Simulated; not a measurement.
# Molecular dynamics, with input and output: TaH2Cl4OF (part 1 of 3)

System: TaH2Cl4OF.
Method: RKS PBE-D4/def2-SVP.

It belongs to a series of runs on one base structure; here: dynamics from the highest image of the converged band. Figures and captions count atoms from 1; the log counts them from 0 in places.

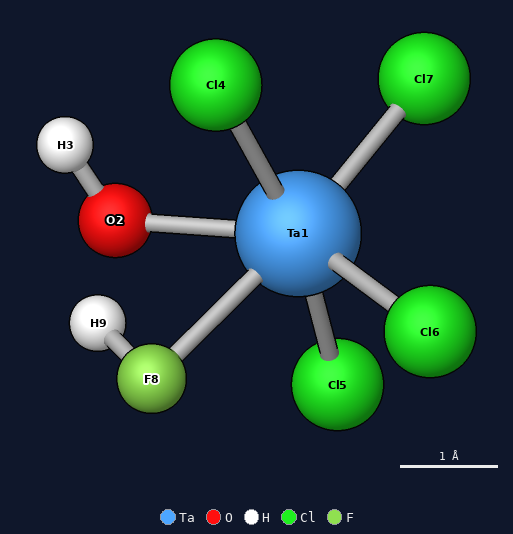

The structure as given in the input (ball-and-stick view, seen on its broad side; atoms are numbered from 1 in the order of the input). Sticks mark near contacts. Bond lengths as drawn: Cl–Ta 2.29 to 2.37 Å, F–H 1.07 Å, F–Ta 2.26 Å, H–O 0.98 Å and O–Ta 2.06 Å.

## The input
```yaml
crystal:
  periodic: [false, false, false]
  atoms:
    - { symbol: Ta, position_ang: [-0.01151, 0.108686, 0.110857] }
    - { symbol: O, position_ang: [2.022049, -0.160641, 0.29579] }
    - { symbol: H, position_ang: [2.313695, -0.644762, 1.094481] }
    - { symbol: Cl, position_ang: [-0.016543, -0.360037, 2.429873] }
    - { symbol: Cl, position_ang: [0.440435, 0.608034, -2.122798] }
    - { symbol: Cl, position_ang: [-1.784334, 1.565747, 0.287929] }
    - { symbol: Cl, position_ang: [-0.949164, -1.920106, -0.396607] }
    - { symbol: F, position_ang: [1.207627, 1.958863, 0.562217] }
    - { symbol: H, position_ang: [1.947548, 1.188817, 0.508757] }
basis:
  gaussian: { orbitals: def2-SVP }
hamiltonian:
  xc: pbe
  dispersion: d4
md:
  timestep: 0.5
  n_steps: 200
  ensemble: nve
  temperature: 300.0
  initial_velocities: maxwell_boltzmann
  seed: 9369
```

Hardware: 4 threads of Arm Neoverse V1, 24 GiB of memory available, shared host.

Run as:
```bash
dft run input.yaml --threads 4 --pin off --max-ram 5120MiB --backend cpu --events-out ev --progress --plain --runs-dir out
```

## The program's output
```
Engine: dft, aarch64-unknown-linux-gnu
Functional definition: PBE
  parameter kappa = 0.804
  parameter beta = 0.06672455060314922
  exchange = pbe_x(kappa = kappa, mu = beta*pi^2/3)
  correlation = pbe_c(beta = beta)
1491 factors; their error is unknown
mean field evaluation 1: about -56397.0478 eV, gradient 6.1e1 eV
mean field evaluation 2: about -56204.7824 eV, gradient 2.5e2 eV
mean field evaluation 4: about -56402.9408 eV, gradient 2.0e1 eV
mean field evaluation 8: about -56403.7685 eV, gradient 2.5e-1 eV
mean field evaluation 16: about -56403.6842 eV, gradient 3.4e-3 eV
mean field -56403.68422844 eV, -2072.7971636050 hartree, gradient 3.4e-5 eV, S^2 0.000000; 0 other end points of the search recorded, 0 dependent functions left out
the calculation of the forces begins
reference -56403.68429585 eV, -2072.7971660822 hartree; 50, 50 occupied and 92, 92 virtual orbitals, 1491 factors
md step     0: t =     0.00 fs  T =   300.0 K  F+E_penalty+E_count = -56404.02747836 eV  E_kin = 0.271446 eV  conserved = -56403.75603236 eV  (32 SCF iters)
these checks for a lower state are left out or cut short: starts, cluster_reference, orbital_swaps, neighbouring_geometries, increment
1491 factors; their error is unknown
mean field -56403.68296523 eV, -2072.7971171827 hartree, gradient 2.4e-5 eV, S^2 0.000000; 0 other end points of the search recorded, 0 dependent functions left out
the calculation of the forces begins
reference -56403.68303263 eV, -2072.7971196596 hartree; 50, 50 occupied and 92, 92 virtual orbitals, 1491 factors
md step     1: t =     0.50 fs  T =   298.6 K  F+E_penalty+E_count = -56404.02615023 eV  E_kin = 0.270149 eV  conserved = -56403.75600082 eV  (31 SCF iters, 3 dispersion substeps)
[... from here on the SCF iterations and repeated set-up lines of each step are left out, up to the last step ...]
md step     2: t =     1.00 fs  T =   294.6 K  F+E_penalty+E_count = -56404.02249288 eV  E_kin = 0.266559 eV  conserved = -56403.75593362 eV  (31 SCF iters, 3 dispersion substeps)
md step     3: t =     1.50 fs  T =   289.2 K  F+E_penalty+E_count = -56404.01753257 eV  E_kin = 0.261676 eV  conserved = -56403.75585653 eV  (31 SCF iters, 3 dispersion substeps)
md step     4: t =     2.00 fs  T =   283.7 K  F+E_penalty+E_count = -56404.01246364 eV  E_kin = 0.256669 eV  conserved = -56403.75579446 eV  (31 SCF iters, 3 dispersion substeps)
md step     5: t =     2.50 fs  T =   279.0 K  F+E_penalty+E_count = -56404.00825297 eV  E_kin = 0.252489 eV  conserved = -56403.75576432 eV  (31 SCF iters, 3 dispersion substeps)
md step     6: t =     3.00 fs  T =   275.9 K  F+E_penalty+E_count = -56404.00537150 eV  E_kin = 0.249601 eV  conserved = -56403.75577053 eV  (32 SCF iters, 3 dispersion substeps)
md step     7: t =     3.50 fs  T =   274.0 K  F+E_penalty+E_count = -56404.00371924 eV  E_kin = 0.247914 eV  conserved = -56403.75580521 eV  (31 SCF iters, 3 dispersion substeps)
md step     8: t =     4.00 fs  T =   272.9 K  F+E_penalty+E_count = -56404.00275148 eV  E_kin = 0.246901 eV  conserved = -56403.75585033 eV  (32 SCF iters, 3 dispersion substeps)
md step     9: t =     4.50 fs  T =   271.7 K  F+E_penalty+E_count = -56404.00176662 eV  E_kin = 0.245884 eV  conserved = -56403.75588311 eV  (31 SCF iters, 3 dispersion substeps)
md step    10: t =     5.00 fs  T =   270.1 K  F+E_penalty+E_count = -56404.00026131 eV  E_kin = 0.244376 eV  conserved = -56403.75588548 eV  (32 SCF iters, 3 dispersion substeps)
md step    11: t =     5.50 fs  T =   267.8 K  F+E_penalty+E_count = -56403.99820632 eV  E_kin = 0.242352 eV  conserved = -56403.75585406 eV  (32 SCF iters, 3 dispersion substeps)
md step    12: t =     6.00 fs  T =   265.6 K  F+E_penalty+E_count = -56403.99609024 eV  E_kin = 0.240285 eV  conserved = -56403.75580532 eV  (32 SCF iters, 3 dispersion substeps)
md step    13: t =     6.50 fs  T =   264.0 K  F+E_penalty+E_count = -56403.99465993 eV  E_kin = 0.238890 eV  conserved = -56403.75576963 eV  (32 SCF iters, 3 dispersion substeps)
md step    14: t =     7.00 fs  T =   263.8 K  F+E_penalty+E_count = -56403.99445721 eV  E_kin = 0.238684 eV  conserved = -56403.75577346 eV  (32 SCF iters, 3 dispersion substeps)
md step    15: t =     7.50 fs  T =   264.8 K  F+E_penalty+E_count = -56403.99541429 eV  E_kin = 0.239592 eV  conserved = -56403.75582260 eV  (33 SCF iters, 3 dispersion substeps)
md step    16: t =     8.00 fs  T =   266.2 K  F+E_penalty+E_count = -56403.99676919 eV  E_kin = 0.240872 eV  conserved = -56403.75589675 eV  (33 SCF iters, 3 dispersion substeps)
md step    17: t =     8.50 fs  T =   266.8 K  F+E_penalty+E_count = -56403.99737350 eV  E_kin = 0.241412 eV  conserved = -56403.75596198 eV  (33 SCF iters, 3 dispersion substeps)
md step    18: t =     9.00 fs  T =   265.5 K  F+E_penalty+E_count = -56403.99620953 eV  E_kin = 0.240219 eV  conserved = -56403.75599029 eV  (33 SCF iters, 3 dispersion substeps)
md step    19: t =     9.50 fs  T =   261.8 K  F+E_penalty+E_count = -56403.99282427 eV  E_kin = 0.236852 eV  conserved = -56403.75597268 eV  (33 SCF iters, 3 dispersion substeps)
md step    20: t =    10.00 fs  T =   255.9 K  F+E_penalty+E_count = -56403.98747737 eV  E_kin = 0.231558 eV  conserved = -56403.75591978 eV  (34 SCF iters, 3 dispersion substeps)
md step    21: t =    10.50 fs  T =   248.8 K  F+E_penalty+E_count = -56403.98098506 eV  E_kin = 0.225131 eV  conserved = -56403.75585363 eV  (34 SCF iters, 3 dispersion substeps)
md step    22: t =    11.00 fs  T =   241.6 K  F+E_penalty+E_count = -56403.97437983 eV  E_kin = 0.218582 eV  conserved = -56403.75579747 eV  (32 SCF iters, 3 dispersion substeps)
md step    23: t =    11.50 fs  T =   235.2 K  F+E_penalty+E_count = -56403.96854421 eV  E_kin = 0.212776 eV  conserved = -56403.75576802 eV  (32 SCF iters, 3 dispersion substeps)
md step    24: t =    12.00 fs  T =   230.1 K  F+E_penalty+E_count = -56403.96394490 eV  E_kin = 0.208174 eV  conserved = -56403.75577116 eV  (32 SCF iters, 3 dispersion substeps)
md step    25: t =    12.50 fs  T =   226.3 K  F+E_penalty+E_count = -56403.96053816 eV  E_kin = 0.204738 eV  conserved = -56403.75580030 eV  (32 SCF iters, 3 dispersion substeps)
md step    26: t =    13.00 fs  T =   223.3 K  F+E_penalty+E_count = -56403.95786949 eV  E_kin = 0.202029 eV  conserved = -56403.75584021 eV  (32 SCF iters, 3 dispersion substeps)
md step    27: t =    13.50 fs  T =   220.4 K  F+E_penalty+E_count = -56403.95533017 eV  E_kin = 0.199461 eV  conserved = -56403.75586891 eV  (32 SCF iters, 3 dispersion substeps)
md step    28: t =    14.00 fs  T =   217.3 K  F+E_penalty+E_count = -56403.95249638 eV  E_kin = 0.196628 eV  conserved = -56403.75586792 eV  (32 SCF iters, 3 dispersion substeps)
md step    29: t =    14.50 fs  T =   213.9 K  F+E_penalty+E_count = -56403.94940694 eV  E_kin = 0.193574 eV  conserved = -56403.75583262 eV  (32 SCF iters, 3 dispersion substeps)
md step    30: t =    15.00 fs  T =   210.9 K  F+E_penalty+E_count = -56403.94662558 eV  E_kin = 0.190848 eV  conserved = -56403.75577771 eV  (32 SCF iters, 3 dispersion substeps)
md step    31: t =    15.50 fs  T =   209.2 K  F+E_penalty+E_count = -56403.94500552 eV  E_kin = 0.189273 eV  conserved = -56403.75573281 eV  (32 SCF iters, 3 dispersion substeps)
md step    32: t =    16.00 fs  T =   209.4 K  F+E_penalty+E_count = -56403.94523363 eV  E_kin = 0.189507 eV  conserved = -56403.75572622 eV  (32 SCF iters, 3 dispersion substeps)
md step    33: t =    16.50 fs  T =   211.8 K  F+E_penalty+E_count = -56403.94740102 eV  E_kin = 0.191634 eV  conserved = -56403.75576665 eV  (32 SCF iters, 3 dispersion substeps)
md step    34: t =    17.00 fs  T =   215.6 K  F+E_penalty+E_count = -56403.95087212 eV  E_kin = 0.195035 eV  conserved = -56403.75583664 eV  (32 SCF iters, 3 dispersion substeps)
md step    35: t =    17.50 fs  T =   219.5 K  F+E_penalty+E_count = -56403.95455009 eV  E_kin = 0.198646 eV  conserved = -56403.75590388 eV  (32 SCF iters, 3 dispersion substeps)
md step    36: t =    18.00 fs  T =   222.6 K  F+E_penalty+E_count = -56403.95737843 eV  E_kin = 0.201441 eV  conserved = -56403.75593787 eV  (32 SCF iters, 3 dispersion substeps)
md step    37: t =    18.50 fs  T =   224.2 K  F+E_penalty+E_count = -56403.95879927 eV  E_kin = 0.202872 eV  conserved = -56403.75592765 eV  (32 SCF iters, 3 dispersion substeps)
md step    38: t =    19.00 fs  T =   224.4 K  F+E_penalty+E_count = -56403.95893866 eV  E_kin = 0.203057 eV  conserved = -56403.75588140 eV  (32 SCF iters, 3 dispersion substeps)
md step    39: t =    19.50 fs  T =   224.0 K  F+E_penalty+E_count = -56403.95848993 eV  E_kin = 0.202670 eV  conserved = -56403.75581972 eV  (34 SCF iters, 3 dispersion substeps)
md step    40: t =    20.00 fs  T =   223.9 K  F+E_penalty+E_count = -56403.95839825 eV  E_kin = 0.202633 eV  conserved = -56403.75576537 eV  (34 SCF iters, 3 dispersion substeps)
md step    41: t =    20.50 fs  T =   225.2 K  F+E_penalty+E_count = -56403.95950259 eV  E_kin = 0.203767 eV  conserved = -56403.75573557 eV  (33 SCF iters, 3 dispersion substeps)
md step    42: t =    21.00 fs  T =   228.2 K  F+E_penalty+E_count = -56403.96226151 eV  E_kin = 0.206524 eV  conserved = -56403.75573779 eV  (33 SCF iters, 3 dispersion substeps)
md step    43: t =    21.50 fs  T =   233.0 K  F+E_penalty+E_count = -56403.96663513 eV  E_kin = 0.210867 eV  conserved = -56403.75576829 eV  (33 SCF iters, 3 dispersion substeps)
md step    44: t =    22.00 fs  T =   239.1 K  F+E_penalty+E_count = -56403.97214531 eV  E_kin = 0.216332 eV  conserved = -56403.75581381 eV  (34 SCF iters, 3 dispersion substeps)
md step    45: t =    22.50 fs  T =   245.6 K  F+E_penalty+E_count = -56403.97808909 eV  E_kin = 0.222233 eV  conserved = -56403.75585571 eV  (34 SCF iters, 3 dispersion substeps)
md step    46: t =    23.00 fs  T =   251.9 K  F+E_penalty+E_count = -56403.98383370 eV  E_kin = 0.227956 eV  conserved = -56403.75587776 eV  (33 SCF iters, 3 dispersion substeps)
md step    47: t =    23.50 fs  T =   257.7 K  F+E_penalty+E_count = -56403.98907183 eV  E_kin = 0.233197 eV  conserved = -56403.75587474 eV  (32 SCF iters, 3 dispersion substeps)
md step    48: t =    24.00 fs  T =   263.1 K  F+E_penalty+E_count = -56403.99390065 eV  E_kin = 0.238042 eV  conserved = -56403.75585826 eV  (32 SCF iters, 3 dispersion substeps)
md step    49: t =    24.50 fs  T =   268.3 K  F+E_penalty+E_count = -56403.99864398 eV  E_kin = 0.242791 eV  conserved = -56403.75585273 eV  (33 SCF iters, 3 dispersion substeps)
md step    50: t =    25.00 fs  T =   273.7 K  F+E_penalty+E_count = -56404.00348613 eV  E_kin = 0.247606 eV  conserved = -56403.75587988 eV  (32 SCF iters, 3 dispersion substeps)
md step    51: t =    25.50 fs  T =   278.7 K  F+E_penalty+E_count = -56404.00815103 eV  E_kin = 0.252211 eV  conserved = -56403.75594008 eV  (33 SCF iters, 3 dispersion substeps)
md step    52: t =    26.00 fs  T =   282.8 K  F+E_penalty+E_count = -56404.01190073 eV  E_kin = 0.255896 eV  conserved = -56403.75600503 eV  (31 SCF iters, 3 dispersion substeps)
md step    53: t =    26.50 fs  T =   285.1 K  F+E_penalty+E_count = -56404.01395384 eV  E_kin = 0.257923 eV  conserved = -56403.75603089 eV  (32 SCF iters, 3 dispersion substeps)
md step    54: t =    27.00 fs  T =   285.3 K  F+E_penalty+E_count = -56404.01412499 eV  E_kin = 0.258139 eV  conserved = -56403.75598627 eV  (32 SCF iters, 3 dispersion substeps)
md step    55: t =    27.50 fs  T =   284.5 K  F+E_penalty+E_count = -56404.01327641 eV  E_kin = 0.257401 eV  conserved = -56403.75587504 eV  (33 SCF iters, 3 dispersion substeps)
md step    56: t =    28.00 fs  T =   284.6 K  F+E_penalty+E_count = -56404.01323188 eV  E_kin = 0.257490 eV  conserved = -56403.75574195 eV  (31 SCF iters, 3 dispersion substeps)
md step    57: t =    28.50 fs  T =   287.8 K  F+E_penalty+E_count = -56404.01609394 eV  E_kin = 0.260443 eV  conserved = -56403.75565079 eV  (31 SCF iters, 3 dispersion substeps)
md step    58: t =    29.00 fs  T =   295.8 K  F+E_penalty+E_count = -56404.02328452 eV  E_kin = 0.267635 eV  conserved = -56403.75564950 eV  (31 SCF iters, 3 dispersion substeps)
md step    59: t =    29.50 fs  T =   308.4 K  F+E_penalty+E_count = -56404.03482438 eV  E_kin = 0.279080 eV  conserved = -56403.75574414 eV  (31 SCF iters, 3 dispersion substeps)
md step    60: t =    30.00 fs  T =   324.2 K  F+E_penalty+E_count = -56404.04924018 eV  E_kin = 0.293342 eV  conserved = -56403.75589826 eV  (32 SCF iters, 3 dispersion substeps)
md step    61: t =    30.50 fs  T =   340.5 K  F+E_penalty+E_count = -56404.06411839 eV  E_kin = 0.308065 eV  conserved = -56403.75605373 eV  (31 SCF iters, 3 dispersion substeps)
md step    62: t =    31.00 fs  T =   354.6 K  F+E_penalty+E_count = -56404.07699847 eV  E_kin = 0.320841 eV  conserved = -56403.75615743 eV  (32 SCF iters, 3 dispersion substeps)
md step    63: t =    31.50 fs  T =   364.8 K  F+E_penalty+E_count = -56404.08621117 eV  E_kin = 0.330034 eV  conserved = -56403.75617718 eV  (34 SCF iters, 3 dispersion substeps)
md step    64: t =    32.00 fs  T =   370.6 K  F+E_penalty+E_count = -56404.09140132 eV  E_kin = 0.335294 eV  conserved = -56403.75610697 eV  (31 SCF iters, 3 dispersion substeps)
md step    65: t =    32.50 fs  T =   373.2 K  F+E_penalty+E_count = -56404.09363655 eV  E_kin = 0.337670 eV  conserved = -56403.75596666 eV  (31 SCF iters, 3 dispersion substeps)
md step    66: t =    33.00 fs  T =   375.0 K  F+E_penalty+E_count = -56404.09509763 eV  E_kin = 0.339300 eV  conserved = -56403.75579810 eV  (31 SCF iters, 3 dispersion substeps)
md step    67: t =    33.50 fs  T =   378.8 K  F+E_penalty+E_count = -56404.09841388 eV  E_kin = 0.342758 eV  conserved = -56403.75565550 eV  (31 SCF iters, 3 dispersion substeps)
md step    68: t =    34.00 fs  T =   387.1 K  F+E_penalty+E_count = -56404.10581167 eV  E_kin = 0.350225 eV  conserved = -56403.75558667 eV  (32 SCF iters, 3 dispersion substeps)
md step    69: t =    34.50 fs  T =   400.9 K  F+E_penalty+E_count = -56404.11836475 eV  E_kin = 0.362750 eV  conserved = -56403.75561515 eV  (31 SCF iters, 3 dispersion substeps)
md step    70: t =    35.00 fs  T =   419.9 K  F+E_penalty+E_count = -56404.13563356 eV  E_kin = 0.379902 eV  conserved = -56403.75573110 eV  (31 SCF iters, 3 dispersion substeps)
md step    71: t =    35.50 fs  T =   442.0 K  F+E_penalty+E_count = -56404.15581808 eV  E_kin = 0.399918 eV  conserved = -56403.75589988 eV  (31 SCF iters, 3 dispersion substeps)
md step    72: t =    36.00 fs  T =   464.4 K  F+E_penalty+E_count = -56404.17630925 eV  E_kin = 0.420233 eV  conserved = -56403.75607641 eV  (31 SCF iters, 3 dispersion substeps)
md step    73: t =    36.50 fs  T =   484.3 K  F+E_penalty+E_count = -56404.19441923 eV  E_kin = 0.438204 eV  conserved = -56403.75621481 eV  (31 SCF iters, 3 dispersion substeps)
md step    74: t =    37.00 fs  T =   499.4 K  F+E_penalty+E_count = -56404.20812858 eV  E_kin = 0.451858 eV  conserved = -56403.75627062 eV  (31 SCF iters, 3 dispersion substeps)
md step    75: t =    37.50 fs  T =   509.0 K  F+E_penalty+E_count = -56404.21677641 eV  E_kin = 0.460567 eV  conserved = -56403.75620970 eV  (32 SCF iters, 3 dispersion substeps)
md step    76: t =    38.00 fs  T =   514.5 K  F+E_penalty+E_count = -56404.22154383 eV  E_kin = 0.465513 eV  conserved = -56403.75603086 eV  (31 SCF iters, 3 dispersion substeps)
md step    77: t =    38.50 fs  T =   519.0 K  F+E_penalty+E_count = -56404.22538805 eV  E_kin = 0.469594 eV  conserved = -56403.75579391 eV  (32 SCF iters, 3 dispersion substeps)
md step    78: t =    39.00 fs  T =   526.6 K  F+E_penalty+E_count = -56404.23205289 eV  E_kin = 0.476437 eV  conserved = -56403.75561621 eV  (31 SCF iters, 3 dispersion substeps)
md step    79: t =    39.50 fs  T =   540.1 K  F+E_penalty+E_count = -56404.24426932 eV  E_kin = 0.488657 eV  conserved = -56403.75561200 eV  (32 SCF iters, 3 dispersion substeps)
md step    80: t =    40.00 fs  T =   559.5 K  F+E_penalty+E_count = -56404.26208426 eV  E_kin = 0.506282 eV  conserved = -56403.75580207 eV  (32 SCF iters, 3 dispersion substeps)
md step    81: t =    40.50 fs  T =   581.9 K  F+E_penalty+E_count = -56404.28258370 eV  E_kin = 0.526497 eV  conserved = -56403.75608673 eV  (31 SCF iters, 3 dispersion substeps)
md step    82: t =    41.00 fs  T =   602.4 K  F+E_penalty+E_count = -56404.30139930 eV  E_kin = 0.545087 eV  conserved = -56403.75631189 eV  (32 SCF iters, 3 dispersion substeps)
md step    83: t =    41.50 fs  T =   617.4 K  F+E_penalty+E_count = -56404.31502212 eV  E_kin = 0.558649 eV  conserved = -56403.75637265 eV  (33 SCF iters, 3 dispersion substeps)
md step    84: t =    42.00 fs  T =   625.7 K  F+E_penalty+E_count = -56404.32240863 eV  E_kin = 0.566141 eV  conserved = -56403.75626781 eV  (32 SCF iters, 3 dispersion substeps)
md step    85: t =    42.50 fs  T =   628.8 K  F+E_penalty+E_count = -56404.32506446 eV  E_kin = 0.568990 eV  conserved = -56403.75607469 eV  (33 SCF iters, 3 dispersion substeps)
```

Timing: the PBE-D4/def2-SVP dynamics run behind this (9 atoms in its input) took 8.3 min of wall time on 4 threads of Arm Neoverse V1. The machine was shared, and the program was a development build.
